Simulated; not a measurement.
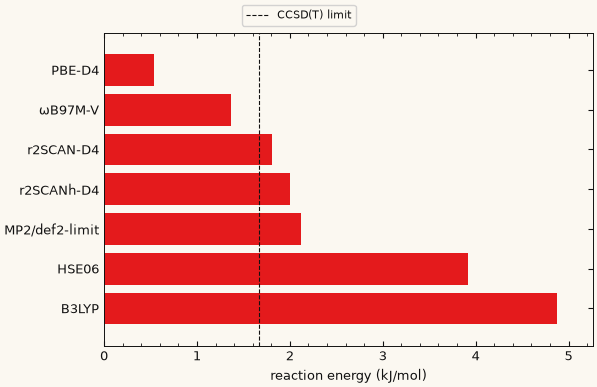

Electronic reaction energy of Si₄H₁₀ ([SiH3][SiH2][SiH2][SiH3]) + BSiH₅S (BS[SiH3]) → BSi₃H₉S (BS[SiH2][SiH2][SiH3]) + Si₂H₆ ([SiH3][SiH3]) (SMILES in brackets) at several levels (functionals in def2-TZVPP unless a basis is named), isolated molecules at PBE0-D4 triple-zeta geometries, minima by their frequencies, no zero-point or thermal terms. The line is frozen-core CCSD(T) at the basis limit (MP2 extrapolated from triple and quadruple zeta, plus CCSD(T) less MP2 in a smaller set). No dispersion term is added to HSE06 and B3LYP.

Question: What range do the values span, the line included?

Answer: From 0.5 kJ/mol (PBE-D4) to 4.9 kJ/mol (B3LYP).

Question: Give the values.

Answer:
```
         level  kJ/mol  less CCSD(T) limit
        PBE-D4     0.5                −1.1
       ωB97M-V     1.4                −0.3
     r2SCAN-D4     1.8                 0.1
    r2SCANh-D4     2.0                 0.3
MP2/def2-limit     2.1                 0.5
         HSE06     3.9                 2.3
         B3LYP     4.9                 3.2
 CCSD(T) limit     1.7                 0.0
```

Note: one conformer of each flexible molecule.
